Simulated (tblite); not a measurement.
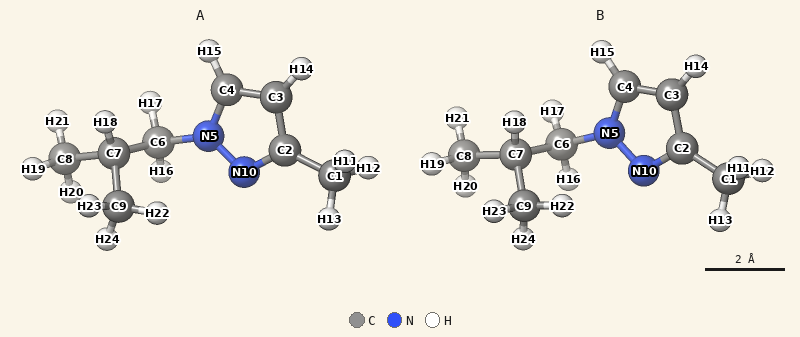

Two geometries of C8H14N2, drawn at one scale. One is the start of a relaxation, the other its converged end. Style: ball-and-stick. Shown at a tilt.

These are results of GFN2-xTB geometry optimisation, gas phase (tblite), not measurements. 

Q: Which geometry has the lower energy?

A: Structure B is the relaxed one. The atom that moves furthest after the best rigid fit is H24 (0.42 Å). By element the largest moves are H 0.42 Å, C 0.18 Å, N 0.09 Å. Among the contacts that change: C9–H24 1.138 → 1.088 Å, C6–C7 1.493 → 1.538 Å, C6–H17 1.130 → 1.094 Å, C3–C4 1.405 → 1.374 Å. Bond angles that change, for instance: C3–C4–H15 121.0° → 131.3°, N5–C4–H15 129.4° → 121.7°, C1–C2–N10 129.6° → 121.9°. Over 64 geometry steps the energy falls by 17.3 kcal/mol. Cost: 0.42 s on 1 thread of Intel(R) Xeon(R) 6975P-C (shared host).
